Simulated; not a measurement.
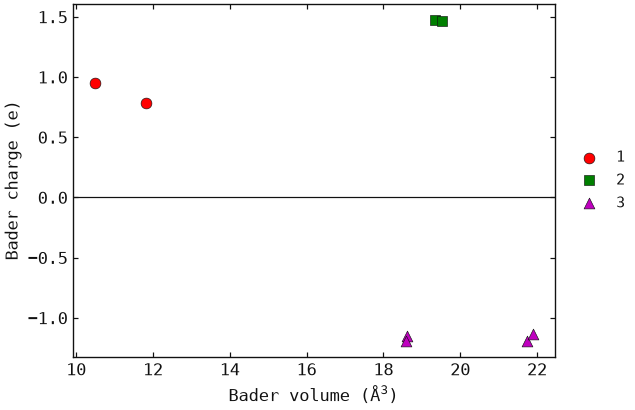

Bader charges of the atoms (positive: electrons lost), against the volumes of their basins.

Structure: CeSiRh2, space group P1 (No. 1), 8 atoms in the cell, a distorted cell.

Level of theory: DFT with PBE, PAW plane waves, U = 4.86 eV, J = 0.54 eV on Ce f; U = 2.12 eV, J = 0.52 eV on Rh d, spin-polarised, 5×2×5 k mesh.

Which number is which element?

Answer. 1 is Si; 2 is Ce; 3 is Rh. The Bader charges are Ce +1.47 e, Si from +0.78 to +0.95 e and Rh from −1.19 to −1.14 e.

The run may have settled in a state above the lowest, so this need not be the ground state. The cell is at 13 GPa in this functional.

Cost: the run behind this (8 atoms in its input) took 2.7 min of wall time on one thread (processor not recorded). The program was a development build.
